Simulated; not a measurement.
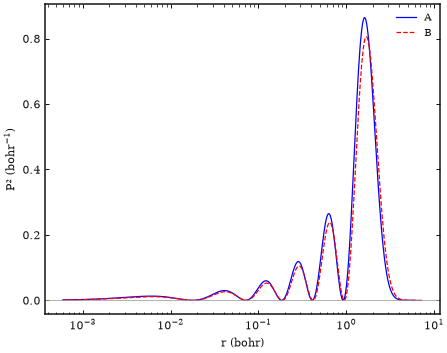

Two nuclei with the same 79 electrons, [Xe] 4f14 5d10 6s1, were computed: At⁶⁺; Po⁵⁺. All numbers are computed, not measured: scalar-relativistic Kohn-Sham, LDA (Slater exchange, Perdew-Wang correlation), spin-unpolarised, spherical densities, finite nucleus (the in-house radial solver).

The plot shows P² of the 6s orbital in both runs (large components where relativistic).

> Assign A and B.

A is At⁶⁺ (⟨r⟩ = 1.73 bohr, eigenvalue −82.0 eV); B is Po⁵⁺ (⟨r⟩ = 1.83 bohr, eigenvalue −66.1 eV). The larger nuclear charge pulls the orbital in.

Timing: two timed runs behind this needed 0.14 s of wall time each, on one thread (processor not recorded).
